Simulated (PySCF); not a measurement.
# C3H7AlFN: core binding energies at several levels of theory

Aim: compute the core binding energies of C3H7AlFN (`FCCC#[N+][AlH3-]`) at several levels, and see how far they spread and what each costs.

Computed with PySCF 2.14.0, with density-fitted response routines of our own, on a single molecule in the gas phase. Atoms are numbered from 0 throughout.

## Step 1: Starting geometry

13 atoms, charge 0, multiplicity 1; geometry from: GFN2-xTB. The atoms were then displaced at random by about 0.01 Å, so the start is not that level's minimum.

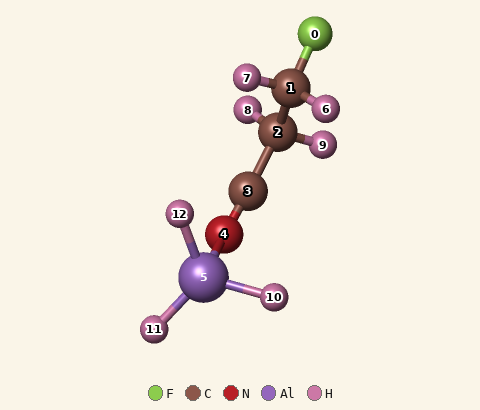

As it starts; fluorine green, carbon brown, nitrogen red, aluminium purple, hydrogen pink, atoms numbered; sticks join atoms by distance.

## Step 2: Geometry optimisation at PBE0-D3(BJ)/def2-SVP

Job settings and geometry (Å):

```
{"job": {"xc": "PBE0", "basis": "def2-SVP", "d3": "d3bj", "grid": 1, "shake": 0.01, "kind": "geom"}, "charge": 0, "multiplicity": 1}
F     -3.152670    -0.579680     0.735420
C     -1.822120    -0.579330     0.573860
C     -1.350100     0.866380     0.353090
C      0.105770     0.886960     0.103030
N      1.196410     0.865820    -0.119060
Al     2.750580    -0.381830    -0.087020
H     -1.376970    -1.013790     1.482420
H     -1.578020    -1.198540    -0.296210
H     -1.862160     1.311400    -0.471440
H     -1.550500     1.467540     1.260410
H      2.838070    -0.440810     1.493230
H      3.876960     0.333340    -0.890350
H      1.930580    -1.554340    -0.783490
```

Launch:

```bash
$ OMP_NUM_THREADS=1 python probes_run.py task.json out
```

One launch serves the whole session: the jobs run in the order shown.

Log:

```text
step   0  E = -514.81310250  max force = 0.134117
step   1  E = -514.82279505  max force = 0.017605
step   2  E = -514.82399000  max force = 0.005744
step   3  E = -514.82558496  max force = 0.010763
step   4  E = -514.82653979  max force = 0.012688
step   5  E = -514.82642984  max force = 0.007002
step   6  E = -514.82728028  max force = 0.004619
step   7  E = -514.82741179  max force = 0.002654
step   8  E = -514.82747925  max force = 0.000494
step   9  E = -514.82748551  max force = 0.000318
optimisation converged
```

Run time: 56 s. Hardware: 1 thread of Arm Neoverse V2, shared host; peak memory 0.52 GiB.

Relaxation path: (the energy doesn't fall at every step)

```tsv
step	energy from step 0 (eV)	largest force component (eV/Å)
0	0.0000	6.8966
1	-0.2637	0.9053
2	-0.2963	0.2954
3	-0.3397	0.5535
4	-0.3656	0.6524
5	-0.3627	0.3601
6	-0.3858	0.2375
7	-0.3894	0.1365
8	-0.3912	0.0254
9	-0.3914	0.0164
```

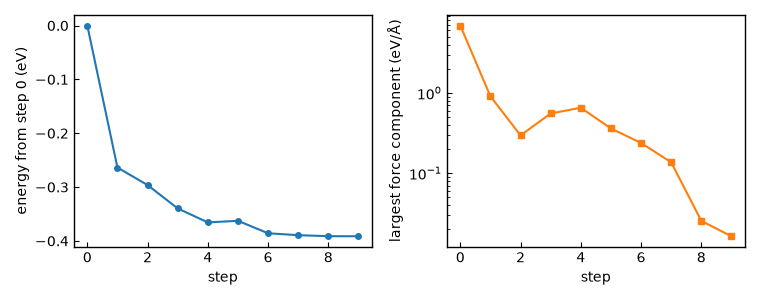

Energy and force, step by step.

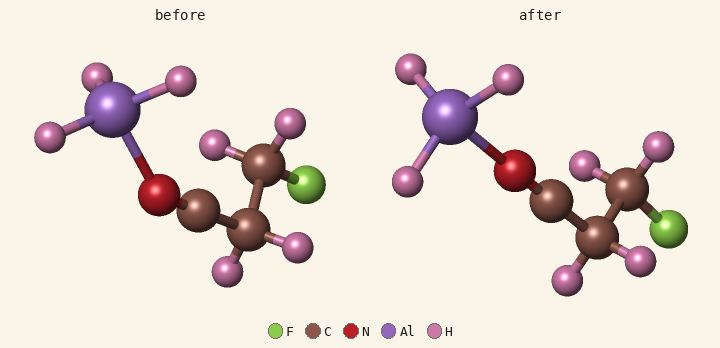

Before and after, at one scale.

Close pairs (by a distance rule), those that changed most:

```tsv
bond	before (Å)	after (Å)	change (Å)
N4–Al5	1.993	2.040	+0.047
Al5–H11	1.557	1.603	+0.045
C3–N4	1.113	1.152	+0.039
C2–H8	1.068	1.102	+0.034
C2–C3	1.477	1.448	-0.029
F0–C1	1.340	1.362	+0.021
Al5–H10	1.584	1.604	+0.020
Al5–H12	1.591	1.604	+0.013
```

The end geometry stands in the next job.

```tsv
at the end point	value
point group (found at 0.08 Å tolerance)	C1
rotational constants (GHz, main isotopes)	15.734, 0.762, 0.741
dipole moment (D)	6.66
```

## Step 3: Core holes by ΔSCF: SCAN, X2C

Job settings and geometry (Å):

```
{"job": {"kind": "xps"}, "charge": 0, "multiplicity": 1}
F     -3.517348    -0.009967     0.745640
C     -2.229580    -0.437669     0.633483
C     -1.358244     0.784730     0.345923
C      0.043520     0.452101     0.198408
N      1.152284     0.163116     0.081669
Al     3.110010    -0.367012    -0.135652
H     -1.918772    -0.923931     1.572398
H     -2.154854    -1.170006    -0.186644
H     -1.698965     1.276098    -0.579671
H     -1.459482     1.515444     1.164724
H      3.502630    -0.514618     1.412021
H      3.636582     0.928863    -0.918089
H      2.897354    -1.713824    -0.980261
```

With the program's defaults for keys left out, this is: delta-SCF UKS SCAN, pcX-2 on the ionised atom, pcseg-1 elsewhere, spin-free X2C.

Log:

```text
ground state, core basis on atom 0 (F), 154 functions
  cycle   1  E = -515.87323620  |g| = 6.32e-01
  cycle   2  E = -515.61321410  |g| = 1.34e+00
  cycle   3  E = -515.93537938  |g| = 2.72e-01
  cycle   4  E = -515.94995039  |g| = 1.13e-01
  cycle   5  E = -515.95248255  |g| = 1.92e-02
  cycle   6  E = -515.95255639  |g| = 6.46e-03
  cycle   7  E = -515.95256874  |g| = 1.14e-03
  cycle   8  E = -515.95256861  |g| = 5.01e-04
  cycle   9  E = -515.95256925  |g| = 1.15e-04
  E(ground) = -515.99024266 Eh
hole in F 1s of atom 0
  cycle   1  E = -489.56229290  |g| = 2.58e+00
  cycle   2  E = -487.83766470  |g| = 2.54e+00
  cycle   3  E = -489.72029181  |g| = 1.10e+00
  cycle   4  E = -490.24366689  |g| = 6.80e-01
  cycle   5  E = -490.37175089  |g| = 4.07e-01
  cycle   6  E = -490.44208071  |g| = 1.06e-01
  cycle   7  E = -490.44734065  |g| = 4.20e-02
  cycle   8  E = -490.44902760  |g| = 5.52e-03
  cycle   9  E = -490.44904354  |g| = 2.45e-03
  cycle  10  E = -490.44904623  |g| = 7.42e-04
  cycle  11  E = -490.44904834  |g| = 2.39e-04
  E(ion) = -490.49272686 Eh   <S^2> = 0.7599   hole on atom = 1.000   binding energy = 693.823 eV
ground state, core basis on atom 1 (C), 154 functions
  cycle   1  E = -515.91069414  |g| = 9.05e-02
  cycle   2  E = -515.90913881  |g| = 1.22e-01
  cycle   3  E = -515.91138621  |g| = 2.20e-02
  cycle   4  E = -515.91138875  |g| = 1.89e-02
  cycle   5  E = -515.91147145  |g| = 2.96e-03
  cycle   6  E = -515.91147133  |g| = 3.36e-04
  E(ground) = -515.94697881 Eh
hole in C 1s of atom 1
  cycle   1  E = -504.53055216  |g| = 1.50e+00
  cycle   2  E = -495.89194993  |g| = 3.34e+00
  cycle   3  E = -504.60337950  |g| = 9.01e-01
  cycle   4  E = -504.74607403  |g| = 8.72e-01
  cycle   5  E = -504.86517528  |g| = 5.44e-01
  cycle   6  E = -505.06366701  |g| = 2.01e-01
  cycle   7  E = -505.07624527  |g| = 9.24e-02
  cycle   8  E = -505.08168760  |g| = 3.18e-02
  cycle   9  E = -505.08194589  |g| = 1.87e-02
  cycle  10  E = -505.08229986  |g| = 5.14e-03
  cycle  11  E = -505.08232147  |g| = 1.36e-03
  cycle  12  E = -505.08232424  |g| = 5.78e-04
  cycle  13  E = -505.08232399  |g| = 2.38e-04
  E(ion) = -505.11809030 Eh   <S^2> = 0.7750   hole on atom = 1.000   binding energy = 294.669 eV
ground state, core basis on atom 2 (C), 154 functions
  cycle   1  E = -515.90881055  |g| = 5.81e-02
  cycle   2  E = -515.90876885  |g| = 2.33e-02
  cycle   3  E = -515.90859689  |g| = 3.61e-02
  cycle   4  E = -515.90885546  |g| = 1.21e-02
  cycle   5  E = -515.90888947  |g| = 1.07e-03
  cycle   6  E = -515.90889014  |g| = 4.35e-04
  E(ground) = -515.94475147 Eh
hole in C 1s of atom 2
  cycle   1  E = -504.55865519  |g| = 1.51e+00
  cycle   2  E = -493.96346697  |g| = 3.92e+00
  cycle   3  E = -504.67982050  |g| = 8.29e-01
  cycle   4  E = -504.64448255  |g| = 1.01e+00
  cycle   5  E = -504.37977682  |g| = 9.58e-01
  cycle   6  E = -505.11586236  |g| = 7.83e-02
  cycle   7  E = -505.11843344  |g| = 4.22e-02
  cycle   8  E = -505.11951373  |g| = 1.32e-02
  cycle   9  E = -505.11958500  |g| = 7.55e-03
  cycle  10  E = -505.11961869  |g| = 3.52e-03
  cycle  11  E = -505.11963213  |g| = 1.97e-03
  cycle  12  E = -505.11964213  |g| = 1.26e-03
  cycle  13  E = -505.11964589  |g| = 6.68e-04
  cycle  14  E = -505.11964683  |g| = 3.66e-04
  E(ion) = -505.15444195 Eh   <S^2> = 0.7721   hole on atom = 1.000   binding energy = 293.619 eV
ground state, core basis on atom 3 (C), 154 functions
  cycle   1  E = -515.91187372  |g| = 5.94e-02
  cycle   2  E = -515.91159991  |g| = 4.09e-02
  cycle   3  E = -515.91118480  |g| = 5.93e-02
  cycle   4  E = -515.91195417  |g| = 9.15e-03
  cycle   5  E = -515.91197222  |g| = 5.67e-04
  cycle   6  E = -515.91197305  |g| = 3.38e-04
  E(ground) = -515.94959037 Eh
hole in C 1s of atom 3
  cycle   1  E = -504.54709801  |g| = 1.50e+00
  cycle   2  E = -500.04716051  |g| = 2.73e+00
  cycle   3  E = -504.67314946  |g| = 8.27e-01
  cycle   4  E = -504.78230650  |g| = 8.61e-01
  cycle   5  E = -504.61075351  |g| = 8.39e-01
  cycle   6  E = -505.11153956  |g| = 1.51e-01
  cycle   7  E = -505.10366562  |g| = 1.62e-01
  cycle   8  E = -505.12478278  |g| = 2.99e-02
  cycle   9  E = -505.12533352  |g| = 2.18e-02
  cycle  10  E = -505.12578120  |g| = 6.56e-03
  cycle  11  E = -505.12582206  |g| = 6.72e-03
  cycle  12  E = -505.12587614  |g| = 2.99e-03
  cycle  13  E = -505.12588605  |g| = 8.54e-04
  cycle  14  E = -505.12588647  |g| = 3.29e-04
  E(ion) = -505.16219574 Eh   <S^2> = 0.9392   hole on atom = 1.000   binding energy = 293.540 eV
ground state, core basis on atom 4 (N), 154 functions
  cycle   1  E = -515.92304831  |g| = 7.35e-02
  cycle   2  E = -515.92272227  |g| = 4.40e-02
  cycle   3  E = -515.92187073  |g| = 7.63e-02
  cycle   4  E = -515.92312249  |g| = 6.81e-03
  cycle   5  E = -515.92313513  |g| = 6.48e-04
  cycle   6  E = -515.92313325  |g| = 1.22e-04
  E(ground) = -515.95706037 Eh
hole in N 1s of atom 4
  cycle   1  E = -500.25636842  |g| = 1.85e+00
  cycle   2  E = -496.08024306  |g| = 2.62e+00
  cycle   3  E = -500.22572561  |g| = 1.04e+00
  cycle   4  E = -500.82035856  |g| = 6.02e-01
  cycle   5  E = -500.93406643  |g| = 2.52e-01
  cycle   6  E = -500.96285950  |g| = 1.17e-01
  cycle   7  E = -500.97133030  |g| = 5.36e-02
  cycle   8  E = -500.97363015  |g| = 2.44e-02
  cycle   9  E = -500.97428836  |g| = 8.18e-03
  cycle  10  E = -500.97443493  |g| = 5.79e-03
  cycle  11  E = -500.97458606  |g| = 4.09e-03
  cycle  12  E = -500.97470215  |g| = 4.34e-03
  cycle  13  E = -500.97473921  |g| = 3.18e-03
  cycle  14  E = -500.97475928  |g| = 1.12e-03
  cycle  15  E = -500.97475981  |g| = 5.88e-04
  cycle  16  E = -500.97476013  |g| = 4.39e-04
  E(ion) = -501.00803936 Eh   <S^2> = 0.8500   hole on atom = 1.000   binding energy = 406.784 eV
ground state, core basis on atom 5 (Al), 165 functions
  cycle   1  E = -515.97590392  |g| = 2.42e-01
  cycle   2  E = -515.97601905  |g| = 4.30e-02
  cycle   3  E = -515.97594345  |g| = 3.64e-02
  cycle   4  E = -515.97597510  |g| = 2.91e-02
  cycle   5  E = -515.97616618  |g| = 1.93e-03
  cycle   6  E = -515.97616844  |g| = 3.00e-04
  E(ground) = -515.97545855 Eh
hole in Al 1s of atom 5
  cycle   1  E = -457.43758955  |g| = 3.97e+00
  cycle   2  E = -457.90118680  |g| = 1.84e+00
  cycle   3  E = -458.20156955  |g| = 7.02e-01
  cycle   4  E = -458.24690738  |g| = 6.42e-01
  cycle   5  E = -458.43630536  |g| = 8.42e-02
  cycle   6  E = -458.43991983  |g| = 2.71e-02
  cycle   7  E = -458.44021826  |g| = 1.26e-02
  cycle   8  E = -458.44028967  |g| = 3.96e-03
  cycle   9  E = -458.44029470  |g| = 1.31e-03
  cycle  10  E = -458.44029557  |g| = 3.83e-04
  E(ion) = -458.44381335 Eh   <S^2> = 0.7520   hole on atom = 1.000   binding energy = 1565.516 eV
hole in Al 2p of atom 5
  cycle   1  E = -512.77448706  |g| = 1.07e+00
  cycle   2  E = -512.82939675  |g| = 8.28e-01
  cycle   3  E = -512.95888463  |g| = 4.50e-01
  cycle   4  E = -513.04367684  |g| = 1.35e-01
  cycle   5  E = -513.05127034  |g| = 3.16e-02
  cycle   6  E = -513.05172502  |g| = 1.33e-02
  cycle   7  E = -513.05178452  |g| = 5.47e-03
  cycle   8  E = -513.05179363  |g| = 1.63e-03
  cycle   9  E = -513.05179514  |g| = 3.70e-04
  E(ion) = -513.05896496 Eh   <S^2> = 0.7511   hole on atom = 1.003   binding energy = 79.362 eV
  2p3/2 = 78.966 eV   2p1/2 = 79.485 eV
```

It took 50 s on 1 thread of Arm Neoverse V2, shared host; peak memory 0.54 GiB.

The holes in one table. −ε is the ground-state orbital energy:

```tsv
hole	stands for	environment	ΔSCF (eV; 2p as the shell's mean)	−ε (eV)	⟨S²⟩
F1s on F0	F0	fluorine on an sp3 carbon	693.82	667.7	0.760
C1s on C1	C1	sp3 CH2 bonded to F	294.67	277.3	0.775
C1s on C2	C2	sp3 CH2 α to a nitrile	293.62	276.5	0.772
C1s on C3	C3	nitrilium-type carbon	293.54 (doubtful)	276.9	0.939
N1s on N4	N4	donor nitrogen of a Lewis adduct	406.78	388.1	0.850
Al1s on Al5	Al5	aluminium bonded to N, 3 H	1565.52	1516.8	0.752
Al2p on Al5	Al5	aluminium bonded to N, 3 H	79.14	69.4	0.751
```

Doubtful: the ion did not converge, its hole moved, or its ⟨S²⟩ is well above 0.75.

With the spin-orbit splitting: Al5 2p3/2 78.97, 2p1/2 79.49 eV. The table gives each 2p level as the mean over the whole 2p shell (two parts 2p3/2, one part 2p1/2), which differs a little from the single hole in the log.

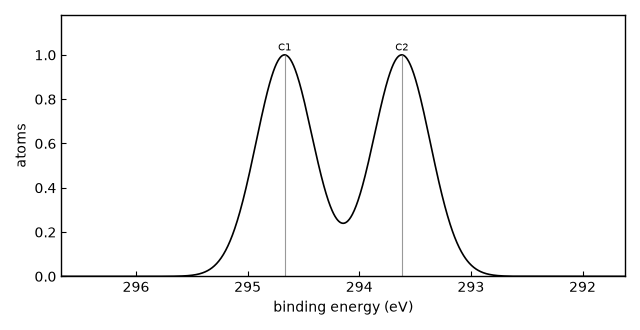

The C1s photoelectron lines, weighted by the number of atoms. Only 2 of the 3 C atoms are covered by sound results. Lines are broadened to a width of 0.60 eV (Gaussian).

## Step 4: Core-electron binding energies: B3LYP, X2C

The job, as its differences from that of step 3:

```diff
@@ -1,2 +1,2 @@
-{"job": {"kind": "xps"}, "charge": 0, "multiplicity": 1}
+{"job": {"kind": "xps", "xc": "B3LYP"}, "charge": 0, "multiplicity": 1}
 F     -3.517348    -0.009967     0.745640
```

Method: delta-SCF UKS B3LYP, pcX-2 on the ionised atom, pcseg-1 elsewhere, spin-free X2C.

Log:

```text
ground state, core basis on atom 0 (F), 154 functions
  cycle   1  E = -516.03999474  |g| = 6.19e-01
  cycle   2  E = -515.81971127  |g| = 1.26e+00
  cycle   3  E = -516.11156101  |g| = 1.99e-01
  cycle   4  E = -516.11818200  |g| = 8.89e-02
  cycle   5  E = -516.11971197  |g| = 1.05e-02
  cycle   6  E = -516.11973035  |g| = 4.00e-03
  cycle   7  E = -516.11973505  |g| = 2.88e-04
  E(ground) = -516.11985347 Eh
hole in F 1s of atom 0
  cycle   1  E = -489.74014198  |g| = 2.59e+00
  cycle   2  E = -488.09067473  |g| = 2.54e+00
  cycle   3  E = -490.05065806  |g| = 1.00e+00
  cycle   4  E = -490.50895396  |g| = 5.52e-01
  cycle   5  E = -490.57928983  |g| = 3.47e-01
  cycle   6  E = -490.62987749  |g| = 8.38e-02
  cycle   7  E = -490.63281808  |g| = 1.47e-02
  cycle   8  E = -490.63292581  |g| = 4.80e-03
  cycle   9  E = -490.63293990  |g| = 5.54e-04
  cycle  10  E = -490.63294000  |g| = 1.53e-04
  E(ion) = -490.63320133 Eh   <S^2> = 0.7551   hole on atom = 1.000   binding energy = 693.527 eV
ground state, core basis on atom 1 (C), 154 functions
  cycle   1  E = -516.07207562  |g| = 6.89e-02
  cycle   2  E = -516.07133652  |g| = 8.78e-02
  cycle   3  E = -516.07256256  |g| = 1.28e-02
  cycle   4  E = -516.07255644  |g| = 1.27e-02
  cycle   5  E = -516.07259102  |g| = 9.19e-04
  cycle   6  E = -516.07259137  |g| = 1.34e-04
  E(ground) = -516.07265430 Eh
hole in C 1s of atom 1
  cycle   1  E = -504.69484798  |g| = 1.51e+00
  cycle   2  E = -498.61147220  |g| = 3.05e+00
  cycle   3  E = -504.86194661  |g| = 8.30e-01
  cycle   4  E = -505.06155396  |g| = 6.55e-01
  cycle   5  E = -505.21984878  |g| = 2.12e-01
  cycle   6  E = -505.22968417  |g| = 1.61e-01
  cycle   7  E = -505.23965543  |g| = 2.16e-02
  cycle   8  E = -505.23984286  |g| = 7.31e-03
  cycle   9  E = -505.23987280  |g| = 1.43e-03
  cycle  10  E = -505.23987460  |g| = 5.09e-04
  cycle  11  E = -505.23987426  |g| = 1.44e-04
  E(ion) = -505.23989725 Eh   <S^2> = 0.7616   hole on atom = 1.000   binding energy = 294.774 eV
ground state, core basis on atom 2 (C), 154 functions
  cycle   1  E = -516.06992728  |g| = 4.40e-02
  cycle   2  E = -516.06986157  |g| = 2.60e-02
  cycle   3  E = -516.06984069  |g| = 2.74e-02
  cycle   4  E = -516.06998235  |g| = 9.17e-03
  cycle   5  E = -516.07000035  |g| = 8.92e-04
  cycle   6  E = -516.07000040  |g| = 1.89e-04
  E(ground) = -516.06987202 Eh
hole in C 1s of atom 2
  cycle   1  E = -504.72427730  |g| = 1.52e+00
  cycle   2  E = -498.63187707  |g| = 3.12e+00
  cycle   3  E = -504.83706701  |g| = 8.43e-01
  cycle   4  E = -505.03805722  |g| = 7.41e-01
  cycle   5  E = -505.24778735  |g| = 1.85e-01
  cycle   6  E = -505.27122000  |g| = 9.41e-02
  cycle   7  E = -505.27610473  |g| = 1.33e-02
  cycle   8  E = -505.27616734  |g| = 9.22e-03
  cycle   9  E = -505.27619374  |g| = 1.62e-03
  cycle  10  E = -505.27619621  |g| = 5.35e-04
  cycle  11  E = -505.27619644  |g| = 2.90e-04
  E(ion) = -505.27601420 Eh   <S^2> = 0.7593   hole on atom = 1.000   binding energy = 293.716 eV
ground state, core basis on atom 3 (C), 154 functions
  cycle   1  E = -516.07383203  |g| = 4.73e-02
  cycle   2  E = -516.07364268  |g| = 3.84e-02
  cycle   3  E = -516.07372744  |g| = 3.30e-02
  cycle   4  E = -516.07393888  |g| = 9.35e-03
  cycle   5  E = -516.07395708  |g| = 8.38e-04
  cycle   6  E = -516.07395924  |g| = 1.67e-04
  E(ground) = -516.07390578 Eh
hole in C 1s of atom 3
  cycle   1  E = -504.70915736  |g| = 1.51e+00
  cycle   2  E = -500.46165189  |g| = 2.67e+00
  cycle   3  E = -504.88370617  |g| = 7.77e-01
  cycle   4  E = -505.04478078  |g| = 7.24e-01
  cycle   5  E = -505.18195146  |g| = 3.63e-01
  cycle   6  E = -505.26926683  |g| = 6.79e-02
  cycle   7  E = -505.27151158  |g| = 3.57e-02
  cycle   8  E = -505.27269494  |g| = 7.38e-03
  cycle   9  E = -505.27277848  |g| = 4.37e-03
  cycle  10  E = -505.27284995  |g| = 2.87e-03
  cycle  11  E = -505.27287522  |g| = 2.27e-03
  cycle  12  E = -505.27288079  |g| = 1.07e-03
  cycle  13  E = -505.27288186  |g| = 1.66e-04
  E(ion) = -505.27283030 Eh   <S^2> = 0.8548   hole on atom = 1.000   binding energy = 293.912 eV
ground state, core basis on atom 4 (N), 154 functions
  cycle   1  E = -516.08220177  |g| = 6.15e-02
  cycle   2  E = -516.08083853  |g| = 8.80e-02
  cycle   3  E = -516.08219809  |g| = 3.49e-02
  cycle   4  E = -516.08245296  |g| = 1.80e-03
  cycle   5  E = -516.08245372  |g| = 4.17e-04
  E(ground) = -516.08231772 Eh
hole in N 1s of atom 4
  cycle   1  E = -500.42340922  |g| = 1.86e+00
  cycle   2  E = -496.39529412  |g| = 2.64e+00
  cycle   3  E = -500.50715052  |g| = 9.58e-01
  cycle   4  E = -501.00905383  |g| = 5.43e-01
  cycle   5  E = -501.11798465  |g| = 1.66e-01
  cycle   6  E = -501.12376556  |g| = 7.43e-02
  cycle   7  E = -501.12839586  |g| = 6.93e-03
  cycle   8  E = -501.12841936  |g| = 6.42e-03
  cycle   9  E = -501.12844777  |g| = 1.71e-03
  cycle  10  E = -501.12845486  |g| = 1.26e-03
  cycle  11  E = -501.12845902  |g| = 4.94e-04
  E(ion) = -501.12828799 Eh   <S^2> = 0.7688   hole on atom = 1.000   binding energy = 406.920 eV
ground state, core basis on atom 5 (Al), 165 functions
  cycle   1  E = -516.11119982  |g| = 1.41e-01
  cycle   2  E = -516.11062214  |g| = 7.16e-02
  cycle   3  E = -516.10936713  |g| = 1.01e-01
  cycle   4  E = -516.11152691  |g| = 1.38e-02
  cycle   5  E = -516.11156081  |g| = 1.32e-03
  cycle   6  E = -516.11156097  |g| = 2.23e-04
  E(ground) = -516.11178076 Eh
hole in Al 1s of atom 5
  cycle   1  E = -457.60174851  |g| = 4.02e+00
  cycle   2  E = -458.13705770  |g| = 1.80e+00
  cycle   3  E = -458.49107534  |g| = 5.35e-01
  cycle   4  E = -458.49002998  |g| = 5.43e-01
  cycle   5  E = -458.61726124  |g| = 5.63e-02
  cycle   6  E = -458.61894491  |g| = 1.29e-02
  cycle   7  E = -458.61902467  |g| = 3.91e-03
  cycle   8  E = -458.61903325  |g| = 1.11e-03
  cycle   9  E = -458.61903340  |g| = 2.69e-04
  E(ion) = -458.61925091 Eh   <S^2> = 0.7518   hole on atom = 1.000   binding energy = 1564.451 eV
hole in Al 2p of atom 5
  cycle   1  E = -512.91874228  |g| = 1.08e+00
  cycle   2  E = -513.01744894  |g| = 7.70e-01
  cycle   3  E = -513.14549034  |g| = 3.33e-01
  cycle   4  E = -513.18913562  |g| = 1.08e-01
  cycle   5  E = -513.19387201  |g| = 1.93e-02
  cycle   6  E = -513.19406354  |g| = 4.42e-03
  cycle   7  E = -513.19407217  |g| = 1.23e-03
  cycle   8  E = -513.19407217  |g| = 4.92e-04
  E(ion) = -513.19429012 Eh   <S^2> = 0.7511   hole on atom = 1.003   binding energy = 79.389 eV
  2p3/2 = 79.131 eV   2p1/2 = 79.573 eV
```

Run time: 62 s. Hardware: 1 thread of Arm Neoverse V2, shared host; peak memory 0.63 GiB.

The holes in one table. −ε is the ground-state orbital energy:

```tsv
hole	stands for	environment	ΔSCF (eV; 2p as the shell's mean)	−ε (eV)	⟨S²⟩
F1s on F0	F0	fluorine on an sp3 carbon	693.53	673.1	0.755
C1s on C1	C1	sp3 CH2 bonded to F	294.77	280.7	0.762
C1s on C2	C2	sp3 CH2 α to a nitrile	293.72	279.8	0.759
C1s on C3	C3	nitrilium-type carbon	293.91 (doubtful)	280.3	0.855
N1s on N4	N4	donor nitrogen of a Lewis adduct	406.92	392.0	0.769
Al1s on Al5	Al5	aluminium bonded to N, 3 H	1564.45	1525.9	0.752
Al2p on Al5	Al5	aluminium bonded to N, 3 H	79.28	71.5	0.751
```

Doubtful: the ion did not converge, its hole moved, or its ⟨S²⟩ is well above 0.75.

With the spin-orbit splitting: Al5 2p3/2 79.13, 2p1/2 79.57 eV. The table gives each 2p level as the mean over the whole 2p shell (two parts 2p3/2, one part 2p1/2), which differs a little from the single hole in the log.

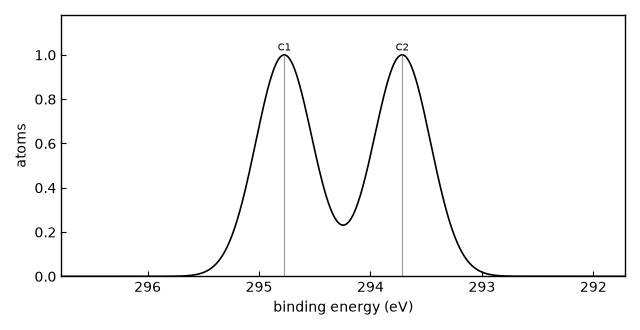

The C1s photoelectron lines, weighted by the number of atoms. Only 2 of the 3 C atoms are covered by sound results. Lines are broadened to a width of 0.60 eV (Gaussian).

(Part 1 of 4 ends here.)
